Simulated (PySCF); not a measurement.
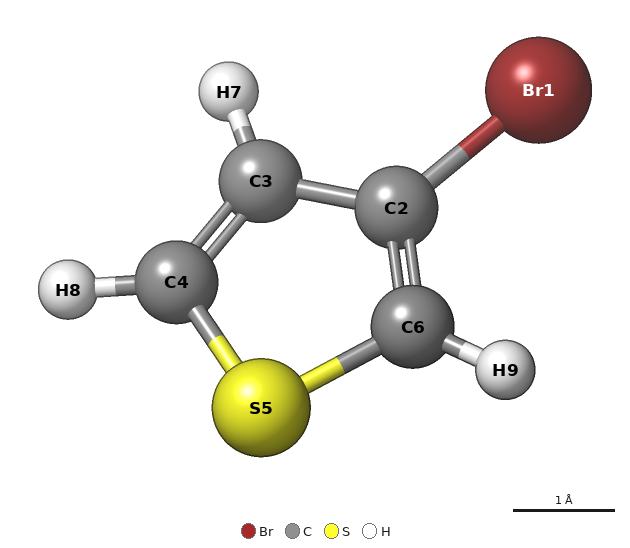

The geometry was computed by an optimisation with PBE0-D3(BJ)/def2-SVP. No frequency run is at hand to confirm it as a minimum.

Question: How are the neighbours of atom 4 arranged?

Answer: C4 has 3 neighbours (C3 at 1.37, S5 at 1.72, H8 at 1.09 Å); the arrangement is trigonal planar.

Question: Describe the coordination of atom 3.

Answer: C3 has 3 neighbours (C2 at 1.42, C4 at 1.37, H7 at 1.09 Å); the arrangement is trigonal planar.

Question: How are the neighbours of atom 5 arranged?

Answer: S5 has 2 neighbours (C4 at 1.72, C6 at 1.72 Å); the arrangement is bent.

Question: What is the geometry at C6?

Answer: C6 has 3 neighbours (C2 at 1.37, S5 at 1.72, H9 at 1.09 Å); the arrangement is trigonal planar.

Question: Which bond is the longest?

Answer: Br1–C2, 1.875 Å.

Question: What is the dihedral angle Br1–C2–C3–C4?

Answer: 180° in size, that is anti.

Cost: the PBE0-D3(BJ)/def2-SVP geometry optimisation behind this (9 atoms in its input) took 34 s on one thread (processor not recorded).
